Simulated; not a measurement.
```tsv
atom	x (Å)	y (Å)	z (Å)
O	1.3286	-2.3191	1.4712
C	0.5792	-1.5536	1.0041
N	-0.2435	-0.8060	0.5538
Sn	-0.3703	0.8662	-0.5763
H	-1.6249	0.5489	-1.6751
H	-0.7475	2.1184	0.5086
H	1.1396	1.0772	-1.3320
```

Geometry: PBE0-D4/def2-TZVP; core potentials replace the inner electrons of Sn.

Theory: RKS PBE0-D4/def2-TZVPP.

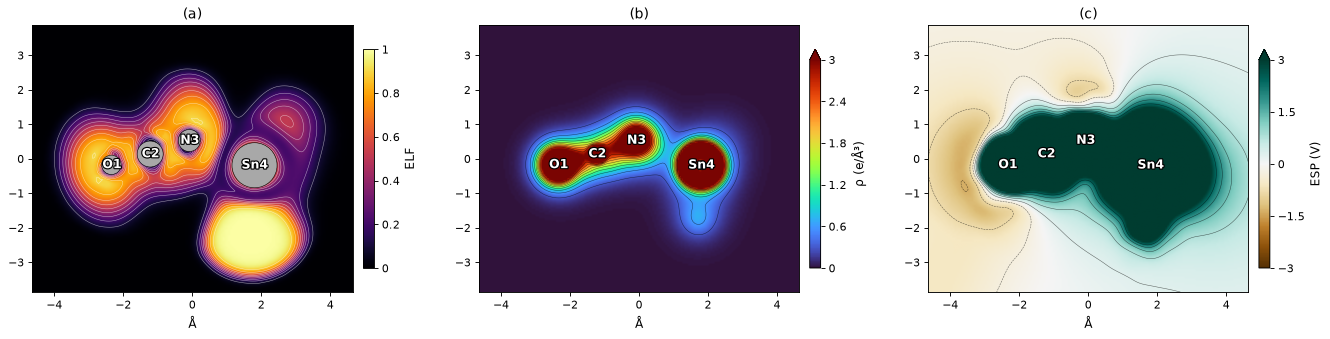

CH3NOSn (SMILES O=C=[N][SnH3]). (a) ELF; (b) electron density; (c) electrostatic potential on the plane of atoms C2, N3 and Sn4. Grey discs cover the atomic cores in the ELF map.

Q: Interpret the plot.

A:
- The section cuts through O, C, N and Sn sites.
- C–O (1.17 Å): ρ is about 3.6 e/Å³ halfway; the ELF peaks at about 0.85 between the atoms; a multiple bond.
- C–N (1.20 Å): ρ is about 3.2 e/Å³ halfway; the ELF peaks at about 0.85 between the atoms (a short, multiple covalent bond).
- Sn–N (2.02 Å): ρ at the midpoint is about 0.75 e/Å³; the ELF peaks at about 0.85 in the valence shell of N, 0.7 Å from its nucleus, and drops to about 0.15 between the two atoms.
- The ELF also peaks beside O1 and N3, away from the bonds: lone-pair regions.
- Outside the dense part of the molecule the potential is most negative (−1.4 V) near O1.

The PBE0-D4/def2-TZVPP single point behind this (7 atoms in its input) needed 1.3 s of wall time on 4 threads of Arm Neoverse V2. Command: `dft run in.yaml --threads 4 --pin off --events-out ev --progress --plain --max-ram 10444MiB`. The host was shared, so the time is rough. The program was a development build.
